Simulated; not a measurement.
# Pt(100) / 4 layers LiH / Pd(100): current against voltage

Aim: the current through Pt(100) / 4 layers LiH / Pd(100) against voltage, with the density solved under bias.

Calculated with an electronic-structure code; plane-wave DFT, PBE+D3(BJ), PAW files; relaxation of a short slab with its lowest layers held; PAW set soft_1, in the first sound run; inputs show where later runs differ.

## (1) Starting point

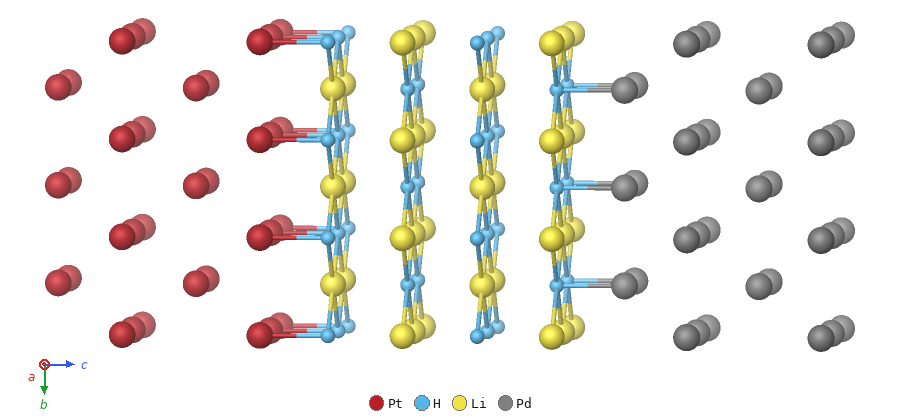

The cell as given, from the side, with the c axis across the page (platinum red, hydrogen blue, lithium yellow, palladium grey). 2×3×1 cells are drawn. Some periodic images of atoms are drawn too.

The cell holds 16 atoms: 4 Pt, 4 H, 4 Li and 4 Pd. Cell: a = 2.773 Å, b = 2.773 Å, c = 36.861 Å, α = 90.0°, β = 90.0°, γ = 90.0°. It derives from LiH and Pd and Pt. Vacuum lies along c.

## (2) Relaxing the junction's middle

The distances at the junction aren't known in advance. A short slab of four layers a side finds them cheaply; its lowest layers are held. D3(BJ) dispersion is added in case the barrier binds weakly; it also acts between the metal's atoms, where it tends to overbind.

Input file input.yaml:

```yaml
crystal:
  lattice:
    - [2.7731313745, 0.0, 0.0]
    - [0.0, 2.7731313745, 0.0]
    - [0.0, 0.0, 36.8606282853]
  atoms:
    - { symbol: Pt, position: [0.5, 0.5, 0.1627753047] }
    - { symbol: Pt, position: [0.0, 0.0, 0.2159729872] }
    - { symbol: Pt, position: [0.5, 0.5, 0.2691706697] }
    - { symbol: Pt, position: [0.0, 0.0, 0.3223683522] }
    - { symbol: H, position: [0.0, 0.0, 0.3749058638] }
    - { symbol: Li, position: [0.5, 0.5, 0.3749058638] }
    - { symbol: H, position: [0.5, 0.5, 0.4325666538] }
    - { symbol: Li, position: [0.0, 0.0, 0.4325666538] }
    - { symbol: H, position: [0.0, 0.0, 0.4902274439] }
    - { symbol: Li, position: [0.5, 0.5, 0.4902274439] }
    - { symbol: H, position: [0.5, 0.5, 0.5478882339] }
    - { symbol: Li, position: [0.0, 0.0, 0.5478882339] }
    - { symbol: Pd, position: [0.5, 0.5, 0.6001188135] }
    - { symbol: Pd, position: [0.0, 0.0, 0.65202489] }
    - { symbol: Pd, position: [0.5, 0.5, 0.7039309665] }
    - { symbol: Pd, position: [0.0, 0.0, 0.755837043] }
kpoints:
  mp_grid: { grid: [9, 9, 1] }
hamiltonian:
  xc: pbe
  dispersion: d3bj
  pseudopotentials: { kind: paw, paw: { folder: soft_1 } }
scf:
  occupations: { method: fermi_dirac, width: 0.1 }
relax:
  f_tol: 0.03
  max_steps: 80
  constraints: [{ sites: [0, 1] }]
output:
  write_potential: true
  write_density: true
  volumetric_format: npy
```

The run is started by

```
> dft run input.yaml --threads 4 --pin off --max-ram 15360MiB --backend cpu --events-out ev --progress --plain --runs-dir out
```

Numbers of over 12 decimals in the logs are rounded to 6 here.

The program printed:

```text
Engine: dft, aarch64-unknown-linux-gnu
Pseudopotentials: kind: paw
Pseudopotential: Pt, paw, valence charge 18, recommended cutoff 420 eV (normal), soft_1/Pt.paw
Pseudopotential: H, paw, valence charge 1, recommended cutoff 420 eV (normal), soft_1/H.paw
Pseudopotential: Li, paw, valence charge 3, recommended cutoff 420 eV (normal), soft_1/Li.paw
Pseudopotential: Pd, paw, valence charge 18, recommended cutoff 420 eV (normal), soft_1/Pd.paw
Functional definition: PBE
  parameter kappa = 0.804
  parameter beta = 0.066725
  exchange = pbe_x(kappa = kappa, mu = beta*pi^2/3)
  correlation = pbe_c(beta = beta)
Crystal: 16 atoms, lattice volume = 283.468 Å³
Basis set: ecut = 420 eV, 5647 PW (Γ), exchange–correlation on 40×40×500 points (8 copies of the dense FFT grid, shifted against one another)
Bands: 96, of which v1, the nominal top of the filled ones, is band 80 counted from 1 (79 counted from 0)
Symmetry: 8 space group operations
Space group: P4mm (ITA 99), of the structure as read, at distance tolerance 6.6e-5 Å
k-points: 15 of 81
Non-local potential: Pt, projectors of the file, l = 0: 3, l = 1: 2, l = 2: 2, l = 3: 1
Non-local potential: H, projectors of the file, l = 0: 2, l = 1: 1
Non-local potential: Li, projectors of the file, l = 0: 3, l = 1: 2, l = 2: 1
Non-local potential: Pd, projectors of the file, l = 0: 2, l = 1: 2, l = 2: 2, l = 3: 1
PAW form: soft (Blöchl's): semilocal exchange-correlation on the pseudo side does not see the compensation charge
PAW one-centre angular grid: Pt, 590 points (default); XC on 64 Gauss nodes
PAW one-centre angular grid: H, 110 points (default); XC on 64 Gauss nodes
PAW one-centre angular grid: Li, 110 points (default); XC on 96 Gauss nodes
PAW one-centre angular grid: Pd, 590 points (default); XC on 64 Gauss nodes
Initial density: superposition of atomic densities (neutral atoms: chi_scale 0, normalization atom)
Initial wavefunctions: pseudopotential atomic-orbital guess
Functional: x = pbe(κ = 0.804, μ = 0.219515), c = pbe(β = 0.066725)
SCF iter   1: F=—  HF=-78906.261392 eV  |F-HF|=—  |Δ(HF+E_count)|=         —  Δρ=2.07e-1  dr2=4.02e3  ethr=3.10e-3  ⟨swp⟩=10.7  Hψ=6833  notcnv=0  defer=7
preconditioner: auto → LDOS  [metal: Δε(μ)=0.020 eV  Ē_g=6.028 eV  σ=0.100 eV  W_gap=0.05  n_scr=72 (ndim 8)  ℏωp=20.7 eV  f_vac=0.325  D(μ)=10.68/eV (n_scr^D=90)  β→1.0]
SCF iter   2: F=—  HF=-78889.346401 eV  |F-HF|=—  |Δ(HF+E_count)|=    1.69e1  Δρ=1.27e-1  dr2=2.63e2  ethr=3.10e-3  ⟨swp⟩=4.1  Hψ=3992  notcnv=0  defer=16
SCF iter   3: F=—  HF=-78884.797368 eV  |F-HF|=—  |Δ(HF+E_count)|=    4.55e0  Δρ=6.43e-2  dr2=2.57e2  ethr=3.10e-3  ⟨swp⟩=3.7  Hψ=3766  notcnv=0  defer=60
SCF iter   4: F=—  HF=-78880.799461 eV  |F-HF|=—  |Δ(HF+E_count)|=    4.00e0  Δρ=1.82e-2  dr2=9.69e0  ethr=3.10e-3  ⟨swp⟩=2.7  Hψ=2209  notcnv=0  defer=54
SCF iter   5: F=—  HF=-78880.580346 eV  |F-HF|=—  |Δ(HF+E_count)|=   2.19e-1  Δρ=9.81e-3  dr2=1.24e0  ethr=3.10e-3  ⟨swp⟩=2.0  Hψ=1636  notcnv=0  defer=55
SCF iter   6: F=—  HF=-78880.562391 eV  |F-HF|=—  |Δ(HF+E_count)|=   1.80e-2  Δρ=4.98e-3  dr2=1.65e0  ethr=7.73e-4  ⟨swp⟩=2.5  Hψ=1780  notcnv=0  defer=53
SCF iter   7: F=—  HF=-78880.554650 eV  |F-HF|=—  |Δ(HF+E_count)|=   7.74e-3  Δρ=3.06e-3  dr2=5.97e-1  ethr=7.73e-4  ⟨swp⟩=1.3  Hψ=1447  notcnv=0  defer=53
SCF iter   8: F=—  HF=-78880.551051 eV  |F-HF|=—  |Δ(HF+E_count)|=   3.60e-3  Δρ=1.79e-3  dr2=1.44e-1  ethr=3.73e-4  ⟨swp⟩=1.5  Hψ=1439  notcnv=0  defer=54
SCF iter   9: F=—  HF=-78880.549933 eV  |F-HF|=—  |Δ(HF+E_count)|=   1.12e-3  Δρ=9.67e-4  dr2=3.54e-2  ethr=9.02e-5  ⟨swp⟩=1.9  Hψ=1872  notcnv=0  defer=54
SCF iter  10: F=—  HF=-78880.549074 eV  |F-HF|=—  |Δ(HF+E_count)|=   8.59e-4  Δρ=5.51e-4  dr2=6.58e-3  ethr=2.22e-5  ⟨swp⟩=1.9  Hψ=1713  notcnv=0  defer=54
SCF iter  11: F=—  HF=-78880.548532 eV  |F-HF|=—  |Δ(HF+E_count)|=   5.42e-4  Δρ=2.84e-4  dr2=9.22e-4  ethr=4.11e-6  ⟨swp⟩=1.8  Hψ=1557  notcnv=0  defer=54
SCF iter  12: F=—  HF=-78880.548501 eV  |F-HF|=—  |Δ(HF+E_count)|=   3.11e-5  Δρ=1.34e-4  dr2=1.88e-4  ethr=5.76e-7  ⟨swp⟩=1.9  Hψ=1673  notcnv=0  defer=51
SCF iter  13: F=-78880.548484 eV  HF=-78880.548498 eV  |F-HF|=1.44e-5  |Δ(HF+E_count)|=   2.39e-6  Δρ=4.30e-5  dr2=1.70e-5  ethr=1.41e-8  ⟨swp⟩=11.3  Hψ=12673  notcnv=0
SCF 1 converged in 13 iterations: F = -78880.548484 eV  dr2 = 1.70e-5
  Residual-converged pass: ⟨swp⟩=1.0  Hψ=1500  notcnv=0  max |occ|·‖R‖ = 7.0e-9 eV (tolerance 1.0e-8 eV)  dr2=1.70e-5  dr2_onsite=2.57e-7  max |Δocc| = 3.4e-11
  greatest PAW one-centre occupation: 1.000 electrons in one spin orbital (limit 2), on the Pt atom at site 2 (counted from 0), in its partial waves of l = 0
relax step   1: F+E_penalty+E_count = -78880.54848396 eV  Δ(F+E_penalty+E_count) = +0.000e0 eV  max|allowed force component| = 1.622e0 eV/Å  Δτ_max = 0.0000 Å  (13 SCF iters, dr2 threshold 2.25e-5 eV, accepted)
Initial density: handed on by an earlier stage of this run
Initial wavefunctions: those handed on with the density
iter 1 solved again at ethr=9.23e-4 eV; its pass at ethr=3.10e-3 eV (dr2=1.48e0 eV) is discarded
SCF iter   1: F=—  HF=-78880.916261 eV  |F-HF|=—  |Δ(HF+E_count)|=         —  Δρ=1.28e-2  dr2=1.42e0  ethr=9.23e-4  ⟨swp⟩=1.1  Hψ=5455  notcnv=0  defer=49
preconditioner: auto → LDOS  [metal: Δε(μ)=0.010 eV  Ē_g=6.893 eV  σ=0.100 eV  W_gap=0.02  n_scr=72 (ndim 8)  ℏωp=20.7 eV  f_vac=0.322  D(μ)=13.82/eV (n_scr^D=126)  β→1.0]
SCF iter   2: F=—  HF=-78880.879917 eV  |F-HF|=—  |Δ(HF+E_count)|=   3.63e-2  Δρ=4.88e-3  dr2=1.03e-1  ethr=8.85e-4  ⟨swp⟩=2.1  Hψ=2027  notcnv=0  defer=49
SCF iter   3: F=—  HF=-78880.871112 eV  |F-HF|=—  |Δ(HF+E_count)|=   8.80e-3  Δρ=3.41e-3  dr2=9.24e-2  ethr=6.46e-5  ⟨swp⟩=2.7  Hψ=2947  notcnv=0  defer=52
SCF iter   4: F=—  HF=-78880.855660 eV  |F-HF|=—  |Δ(HF+E_count)|=   1.55e-2  Δρ=1.37e-3  dr2=1.30e-2  ethr=5.77e-5  ⟨swp⟩=2.0  Hψ=1941  notcnv=0  defer=52
SCF iter   5: F=—  HF=-78880.853406 eV  |F-HF|=—  |Δ(HF+E_count)|=   2.25e-3  Δρ=4.58e-4  dr2=2.83e-3  ethr=8.12e-6  ⟨swp⟩=2.0  Hψ=1946  notcnv=0  defer=52
SCF iter   6: F=—  HF=-78880.853116 eV  |F-HF|=—  |Δ(HF+E_count)|=   2.90e-4  Δρ=1.50e-4  dr2=4.15e-4  ethr=1.77e-6  ⟨swp⟩=2.0  Hψ=2008  notcnv=0  defer=52
SCF iter   7: F=-78880.853015 eV  HF=-78880.853104 eV  |F-HF|=8.91e-5  |Δ(HF+E_count)|=   1.26e-5  Δρ=7.48e-5  dr2=9.34e-5  ethr=6.25e-8  ⟨swp⟩=11.3  Hψ=12753  notcnv=0
SCF 2 converged in 7 iterations: F = -78880.853015 eV  dr2 = 9.34e-5
  greatest PAW one-centre occupation: 1.000 electrons in one spin orbital (limit 2), on the Pt atom at site 1 (counted from 0), in its partial waves of l = 0
[...]
SCF iter  10: F=—  HF=-78880.905093 eV  |F-HF|=—  |Δ(HF+E_count)|=   5.70e-7  Δρ=3.35e-5  dr2=7.49e-6  ethr=4.68e-9  ⟨swp⟩=11.8  Hψ=13133  notcnv=0
SCF iter  11: F=-78880.905091 eV  HF=-78880.905092 eV  |F-HF|=9.60e-7  |Δ(HF+E_count)|=   1.38e-6  Δρ=8.45e-6  dr2=1.35e-6  ethr=4.68e-9  ⟨swp⟩=10.9  Hψ=11085  notcnv=0
SCF 3 converged in 11 iterations: F = -78880.905091 eV  dr2 = 1.35e-6
  greatest PAW one-centre occupation: 1.000 electrons in one spin orbital (limit 2), on the Pt atom at site 3 (counted from 0), in its partial waves of l = 0
relax step   3: F+E_penalty+E_count = -78880.90509094 eV  Δ(F+E_penalty+E_count) = -5.208e-2 eV  max|allowed force component| = 4.166e-1 eV/Å  Δτ_max = 0.1937 Å  (11 SCF iters, dr2 threshold 7.49e-6 eV, accepted)
[...]
relax step   4: F+E_penalty+E_count = -78880.95330872 eV  Δ(F+E_penalty+E_count) = -4.822e-2 eV  max|allowed force component| = 9.417e-2 eV/Å  Δτ_max = 0.1945 Å  (10 SCF iters, dr2 threshold 1.08e-5 eV, accepted)
[...]
relax step   5: F+E_penalty+E_count = -78880.98342123 eV  Δ(F+E_penalty+E_count) = -3.011e-2 eV  max|allowed force component| = 7.631e-2 eV/Å  Δτ_max = 0.1953 Å  (13 SCF iters, accepted)
[...]
relax step   6: F+E_penalty+E_count = -78880.99903931 eV  Δ(F+E_penalty+E_count) = -1.562e-2 eV  max|allowed force component| = 4.797e-2 eV/Å  Δτ_max = 0.1954 Å  (13 SCF iters, accepted)
[...]
relax step   7: F+E_penalty+E_count = -78880.99987270 eV  Δ(F+E_penalty+E_count) = -8.334e-4 eV  max|allowed force component| = 4.302e-2 eV/Å  Δτ_max = 0.0693 Å  (10 SCF iters, dr2 threshold 9.09e-7 eV, accepted)
SCF iter   1: F=—  HF=-78881.002347 eV  |F-HF|=—  |Δ(HF+E_count)|=         —  Δρ=1.48e-3  dr2=3.14e-2  ethr=5.04e-4  ⟨swp⟩=2.9  Hψ=2401  notcnv=0  defer=56
preconditioner: auto → LDOS  [metal: Δε(μ)=0.015 eV  Ē_g=6.987 eV  σ=0.100 eV  W_gap=0.04  n_scr=72 (ndim 8)  ℏωp=20.7 eV  f_vac=0.344  D(μ)=14.49/eV (n_scr^D=126)  β→1.0]
SCF iter   2: F=—  HF=-78881.001791 eV  |F-HF|=—  |Δ(HF+E_count)|=   5.56e-4  Δρ=8.47e-4  dr2=5.15e-3  ethr=1.96e-5  ⟨swp⟩=2.0  Hψ=2296  notcnv=0  defer=56
SCF iter   3: F=—  HF=-78881.000951 eV  |F-HF|=—  |Δ(HF+E_count)|=   8.40e-4  Δρ=3.17e-4  dr2=8.81e-4  ethr=3.22e-6  ⟨swp⟩=2.0  Hψ=2345  notcnv=0  defer=56
SCF iter   4: F=—  HF=-78881.000831 eV  |F-HF|=—  |Δ(HF+E_count)|=   1.20e-4  Δρ=1.18e-4  dr2=7.82e-5  ethr=5.51e-7  ⟨swp⟩=2.6  Hψ=2240  notcnv=0  defer=56
SCF iter   5: F=—  HF=-78881.000469 eV  |F-HF|=—  |Δ(HF+E_count)|=   3.63e-4  Δρ=5.46e-5  dr2=3.62e-5  ethr=4.89e-8  ⟨swp⟩=2.0  Hψ=1993  notcnv=0  defer=56
SCF iter   6: F=—  HF=-78881.000470 eV  |F-HF|=—  |Δ(HF+E_count)|=   1.59e-6  Δρ=3.79e-5  dr2=5.83e-6  ethr=2.26e-8  ⟨swp⟩=1.7  Hψ=1652  notcnv=0  defer=56
SCF iter   7: F=—  HF=-78881.000470 eV  |F-HF|=—  |Δ(HF+E_count)|=   1.97e-7  Δρ=1.03e-5  dr2=8.82e-7  ethr=3.64e-9  ⟨swp⟩=2.0  Hψ=2027  notcnv=0  defer=56
SCF iter   8: F=—  HF=-78881.000470 eV  |F-HF|=—  |Δ(HF+E_count)|=   1.34e-7  Δρ=6.03e-6  dr2=3.36e-7  ethr=5.51e-10  ⟨swp⟩=1.9  Hψ=1664  notcnv=0  defer=56
SCF iter   9: F=-78881.000470 eV  HF=-78881.000470 eV  |F-HF|=2.84e-8  |Δ(HF+E_count)|=   7.54e-8  Δρ=2.74e-6  dr2=5.33e-8  ethr=6.25e-11  ⟨swp⟩=8.7  Hψ=10150  notcnv=0
SCF 8 converged in 9 iterations: F = -78881.000470 eV  dr2 = 5.33e-8
relax step   8: F+E_penalty+E_count = -78881.00047014 eV  Δ(F+E_penalty+E_count) = -5.974e-4 eV  max|allowed force component| = 6.271e-3 eV/Å  Δτ_max = 0.0164 Å  (9 SCF iters, accepted)
NSCF: frozen V_eff on 15 k-points
the band table was solved once a step of the walk had ended and its energy, with any forces and stress, was formed, with the checks that follow a solve (7157 applications of the Hamiltonian). They found nothing against the state; the energy, forces and stress were not computed again (output.eigenvalues in the input reference)
WARN: The input density's exchange-correlation potential varies sharply where the density is thin. Do not read a vacuum level from v_tot or v_xc, or from such a field of the output density. On a cell that repeats whose density bears no net charge and no dipole along the vacuum's axis use v_es (v_loc + v_h of the components); under efield.dipole_correction with no amplitude use v_es + v_field, which holds any external [...]
SCF converged after 9 iterations
Free energy (F): -78881.000470 eV
Harris-Foulkes:  -78881.000470 eV  (|F-HF|=2.84e-8)
Internal energy: -78880.545733 eV  (E = F + TS)
E sigma→0 (E₀):  -78880.773102 eV
Entropy (-TS):   -0.454737 eV (-28.421 meV/atom)
Fermi energy:    7.740523 eV
--- Per-component energies (eV) ---
  E_band       = -3316.906195
  E_kinetic    = 4307.781771
  E_local      = -208267.128006  (includes V_loc(G=0)·N_el)
  E_nonlocal   = 2223.535311
  E_hartree    = 101675.620454
  E_xc         = -1556.229258
  E_vxc        = -1880.219659  (∫ρ·V_xc dr)
  E_paw        = -53279.091640  (= ΣΔE_a)
  E_vpaw       = -3052.141543  (= ΣTr[D̂ρ^β])
  E_aug_tail   = 0.002850  (compensation charges beyond the density's cutoff)
  E_ewald      = 76021.256513
  E_disp       = -6.293728  (pairwise vdW)
  E_smearing   = -0.454737  (= −TS)
  E_closure    = -0.000000  (closes the sum)
  Σ components = -78881.000470   (vs F -78881.000470, Δ=0.00e0)
--- Forces (eV/Å), atoms counted from 1 ---
  atom   1  Pt     0.00000000     0.00000000     0.12712025
  atom   2  Pt    -0.00000000    -0.00000000    -0.12877722
  atom   3  Pt     0.00000000    -0.00000000     0.00229479
  atom   4  Pt    -0.00000000    -0.00000000    -0.00151209
  atom   5  H     -0.00000000     0.00000000    -0.00110189
  atom   6  Li    -0.00000000    -0.00000000    -0.00017613
  atom   7  H      0.00000000     0.00000000     0.00111149
  atom   8  Li     0.00000000    -0.00000000     0.00149157
  atom   9  H      0.00000000    -0.00000000     0.00159597
  atom  10  Li    -0.00000000    -0.00000000    -0.00377006
  atom  11  H      0.00000000    -0.00000000     0.00565549
  atom  12  Li    -0.00000000    -0.00000000    -0.00066859
  atom  13  Pd    -0.00000000     0.00000000    -0.00627130
  atom  14  Pd     0.00000000     0.00000000     0.00261093
  atom  15  Pd     0.00000000    -0.00000000     0.00027453
  atom  16  Pd     0.00000000     0.00000000     0.00008654
  max |Σ_I F_I| component: 3.57e-5 eV/Å
--- Band table (eV; the first three rows and the last of 15) ---
  k-point 0: bands = [... 76 lower, 6.9378, 7.3321, 7.3332, 7.3565, 7.6920, 7.7526, 7.7526, 7.8374, ... 12 higher]
  k-point 1: bands = [... 76 lower, 7.0643, 7.0957, 7.1053, 7.1732, 7.5689, 7.5892, 7.6539, 7.8143, ... 12 higher]
  k-point 2: bands = [... 76 lower, 6.8469, 6.8969, 7.0172, 7.0961, 7.5544, 7.5625, 7.7937, 7.9136, ... 12 higher]
  k-point 14: bands = [... 76 lower, 8.1418, 8.1934, 8.3102, 8.5127, 8.9168, 9.5390, 9.7872, 10.2431, ... 12 higher]
--- Relaxed structure (8 steps of the walk, 8 accepted, 0 SCFs on fresh bases) ---
  F+E_penalty+E_count = -78881.00047014 eV   max|allowed force component| = 6.271e-3 eV/Å
  atoms:
    - { symbol: Pt, position: [0.500000, 0.500000, 0.1627753047] }
    - { symbol: Pt, position: [0.0, 0.0, 0.2159729872] }
    - { symbol: Pt, position: [0.500000, 0.500000, 0.269653] }
    - { symbol: Pt, position: [7.753110271990665e-18, 0, 0.325371] }
    - { symbol: H, position: [-1.0649398991879538e-17, 0, 0.370782] }
    - { symbol: Li, position: [0.500000, 0.500000, 0.370187] }
    - { symbol: H, position: [0.500000, 0.500000, 0.422694] }
    - { symbol: Li, position: [-1.9826589734092095e-17, 0, 0.424889] }
    - { symbol: H, position: [-3.632535673957573e-17, 0.0, 0.476161] }
    - { symbol: Li, position: [0.500000, 0.500000, 0.476362] }
    - { symbol: H, position: [0.500000, 0.500000, 0.528458] }
    - { symbol: Li, position: [-4.6283462802609807e-17, 0, 0.529966] }
    - { symbol: Pd, position: [0.500000, 0.500000, 0.575056] }
    - { symbol: Pd, position: [-5.977586648340012e-17, 0, 0.628878] }
    - { symbol: Pd, position: [0.500000, 0.500000, 0.681457] }
    - { symbol: Pd, position: [-5.720295847125555e-17, 0, 0.733687] }
```

Elapsed: 95 s, on 4 threads of Arm Neoverse V2, shared host; peak memory 1 GiB.

Step by step:

```csv
step,energy less that of the first step (eV),largest force component (eV/Å)
1,0.0000,1.6220
2,-0.3045,0.3461
3,-0.3566,0.4166
4,-0.4048,0.0942
5,-0.4349,0.0763
6,-0.4506,0.0480
7,-0.4514,0.0430
8,-0.4520,0.0063
```

The run keeps the 8 symmetry operations that it works with, so distortions that break them were not tested.

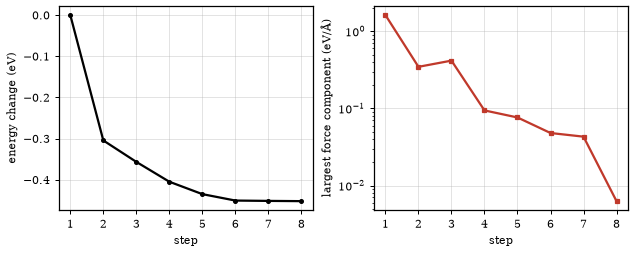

Energy and largest force along the relaxation.

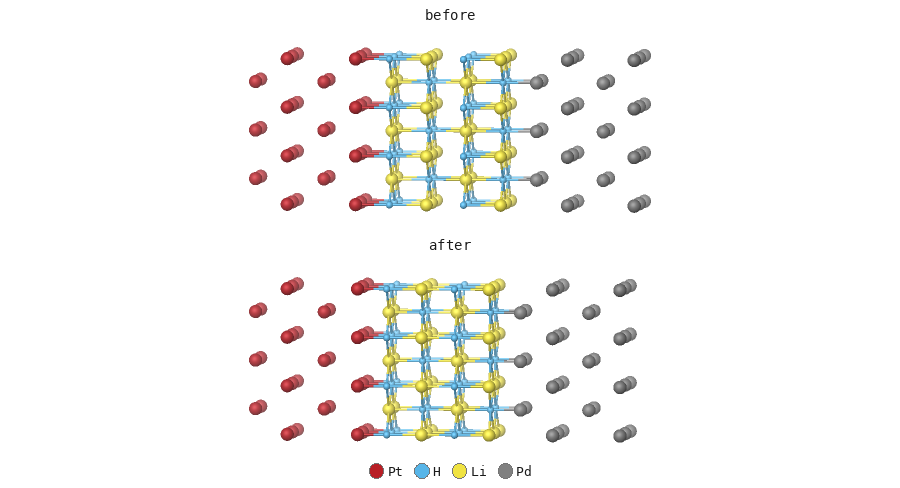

Before and after, at one scale.

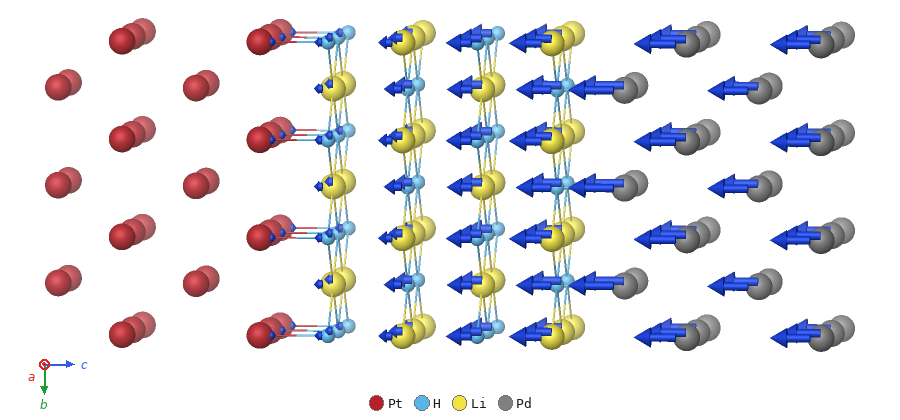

Displacements in the relaxation, exaggerated; the longest in the cell stands for 0.92 Å. 2×3×1 cells are drawn. Some periodic images of atoms are drawn too.

The atoms that moved most (Å):

```csv
atom,dx,dy,dz,length
Pd13,0.000,0.000,-0.924,0.924
Pd14,0.000,0.000,-0.853,0.853
Pd15,0.000,0.000,-0.828,0.828
Pd16,0.000,0.000,-0.816,0.816
H11,0.000,0.000,-0.716,0.716
Li12,0.000,0.000,-0.661,0.661
H9,0.000,0.000,-0.518,0.518
Li10,0.000,0.000,-0.511,0.511
```

This step gave:

| Item | Value |
| --- | --- |
| free energy | -78881.0005 eV |
| energy at zero smearing | -78880.7731 eV |
| Fermi energy | 7.741 eV |

The largest force component on a free atom ends at 0.0063 eV/Å, under the tolerance of 0.03, after 8 steps.

[end of part 1 of 2]

[Logs are printed without paths, hosts, clocks, repeated set-up lines and the standing remarks that a program may print on its own settings, such as how far it seeks lower states.]

[Hosts, paths, dates, database ids (printed as entryN), source tags and the programs' standing remarks are cut or masked in the printed files.]
